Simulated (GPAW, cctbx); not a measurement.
# What bonds do to a routine refinement of KMgF₃

KMgF₃ (space group Pm3̄m, No. 221), with a = 4.022 Å. X-ray intensities were simulated from a density by PBE in GPAW (a 550 eV cutoff and 5 × 5 × 5 k-points), with known thermal motion and noise (60,000 counts for the strongest reflection, and 1 % on top), and then refined in cctbx with spherical atoms, as is usual. The goodness of fit tells how far the misfit exceeds the noise, for three ranges of the data; d is the spacing of the reflecting planes.

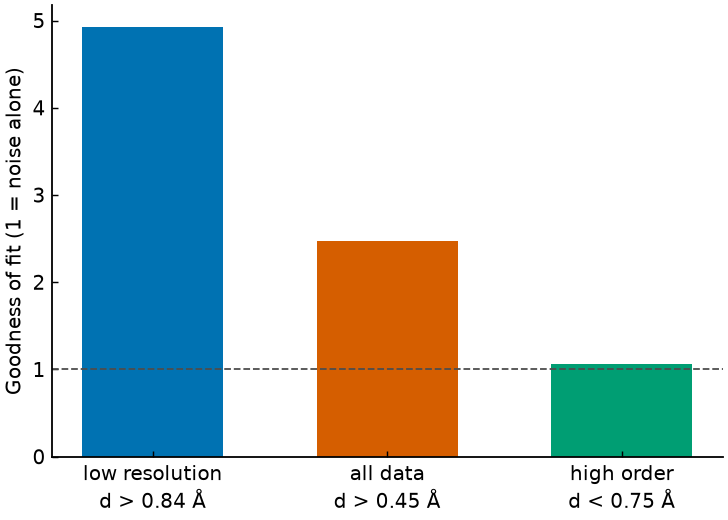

With the low-resolution data alone the goodness of fit is 4.9, with the high-order data 1.1. The shared and shifted outer electrons show at low angles; at high angles the cores do nearly all of the scattering, and they stay spherical. In all three fits the displacement parameters stay within 5 % or three standard uncertainties of the true ones.

Measured cost of the runs behind these results (KMgF3), on shared hosts:

| program | run | level | atoms | k-mesh | cutoff | hardware | runs | wall time |
| --- | --- | --- | --- | --- | --- | --- | --- | --- |
| GPAW | SCF and density | PBE | 5 | 5×5×5 | 550 eV | 4 MPI ranks of Arm Neoverse N1 | 1 | 13 s |
| cctbx | simulated reflections | – | – | – | – | 1 thread of Arm Neoverse N1 | 1 | 0.5 s |
| cctbx | refinement | – | – | – | – | 1 thread of Arm Neoverse N1 | 3 | 0.66 to 0.86 s each |

Each time is that of one step. Some steps read the files of earlier runs, which need not all be listed here.
